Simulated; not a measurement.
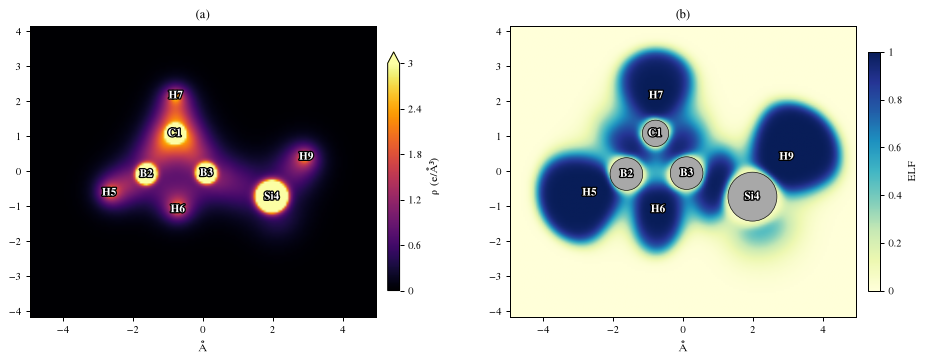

Figure 1: CH₆B₂Si. (a) total electron density; (b) ELF on the plane of atoms H5, B2 and H6. Grey discs cover the atomic cores in the ELF map.

Geometry: PBE0-D3(BJ)/pcseg-1.

Method: isolated molecule in a Gaussian basis; Kohn-Sham density functional theory, functional PBE0.

Input file:

```
crystal:
  periodic: [false, false, false]
  atoms:
    - {symbol: C, position_ang: [0.796159, 0.975419, 1.657811]}
    - {symbol: B, position_ang: [1.802815, 1.987558, 1.750471]}
    - {symbol: B, position_ang: [0.477798, 1.960619, 0.652567]}
    - {symbol: Si, position_ang: [-0.748432, 2.540414, -0.815857]}
    - {symbol: H, position_ang: [2.787221, 2.453779, 2.232618]}
    - {symbol: H, position_ang: [1.436625, 2.861212, 0.788587]}
    - {symbol: H, position_ang: [0.446945, 0.037858, 2.064150]}
    - {symbol: H, position_ang: [0.001661, 2.673406, -2.102715]}
    - {symbol: H, position_ang: [-1.850455, 1.552592, -1.004827]}
    - {symbol: H, position_ang: [-1.348832, 3.873445, -0.501440]}
basis:
  gaussian:
    orbitals: def2-TZVPD
hamiltonian:
  xc: pbe0
output: {forces: true, orbitals: {seedname: orbitals}}
```

Command:

```sh
dft run input.yaml --threads 1 --pin off --max-ram 2610MiB --events-out events.jsonl --progress --plain --runs-dir runs
```

> Read the bonding off the picture.

The section cuts through C, B, Si and H sites.
C–B (1.43 Å): ρ is about 1.7 e/Å³ halfway; the ELF peaks at about 0.90 between the atoms; localised, covalent bonding.
B–B (1.72 Å): the density is about 0.83 e/Å³ at the midpoint; the ELF reaches about 0.55 near the midpoint.
Si–B (2.00 Å): ρ at the midpoint is about 0.79 e/Å³; the ELF peaks at about 1 between the atoms (a shared electron pair).
C–H (1.08 Å): ρ at the midpoint is about 2 e/Å³; the ELF climbs to about 1 towards the hydrogen, as it does in any bond to H: a covalent bond by its length.
B–H (1.19 Å): ρ at the midpoint is about 1.3 e/Å³; the ELF climbs to about 1 towards the hydrogen (an ordinary covalent bond to hydrogen).

Run time: the run behind this (10 atoms in its input) took 25 s on one thread of AMD EPYC (Zen 3). The host was shared, and the program was a development build.
